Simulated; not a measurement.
Single-point calculation, with input and output: C4H2Cl2Ti

The run: single-point calculation of C4H2Cl2Ti, SMILES C#[C][Ti]([Cl])([Cl])[C]#C. Method and program: RKS PBE-QIDH/def2-TZVPPP.

The geometry comes from this level: PBE0-D4/def2-TZVP.

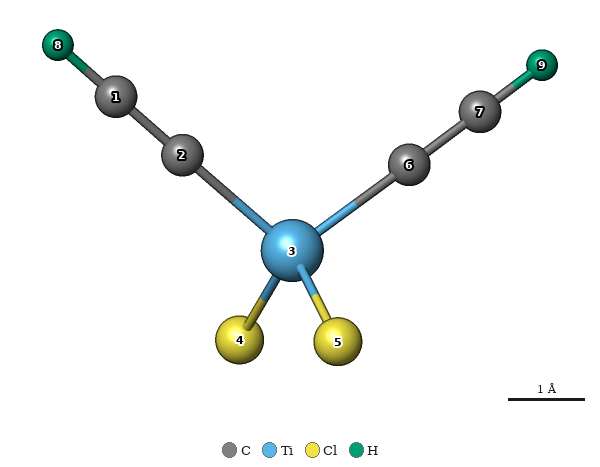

**Figure 1.** The structure as given in the input (ball-and-stick view, seen at a tilt; atoms are numbered from 1 in the order of the input). Sticks mark near contacts.

### Input
```yaml
crystal:
  periodic: [false, false, false]
  atoms:
    - {symbol: C, position_ang: [0.468434, -2.395744, 1.236529]}
    - {symbol: C, position_ang: [0.347624, -1.531062, 0.390525]}
    - {symbol: Ti, position_ang: [0.151832, -0.100806, -0.988744]}
    - {symbol: Cl, position_ang: [-1.419529, -0.657446, -2.372931]}
    - {symbol: Cl, position_ang: [2.066616, 0.227547, -1.948294]}
    - {symbol: C, position_ang: [-0.387288, 1.558124, -0.017317]}
    - {symbol: C, position_ang: [-0.713224, 2.562691, 0.584851]}
    - {symbol: H, position_ang: [0.573340, -3.152688, 1.981754]}
    - {symbol: H, position_ang: [-0.999304, 3.442986, 1.116424]}
basis:
  gaussian: {orbitals: def2-TZVPPP}
hamiltonian: {xc: {name: PBE-QIDH}}
```

Command:
```bash
dft run in.yaml --threads 4 --pin off --events-out ev --progress --plain --max-ram 11315MiB
```

### The program's output
```
Error: [file] can't be read: No such file or directory (os error 2)
```

### Outcome

- outcome: refused by the program
- hardware: 4 threads of Arm Neoverse V2, 23 GiB of memory available, shared host

### Diagnosis

This input holds a deliberate fault: basis. The program refused the input: “[file] can't be read: No such file or directory (os error 2)”

Timing: the run behind this (9 atoms in its input) lasted 0.05 s of wall time on 4 threads of Arm Neoverse V2. The machine was shared, so the time is rough. The program was a development build.
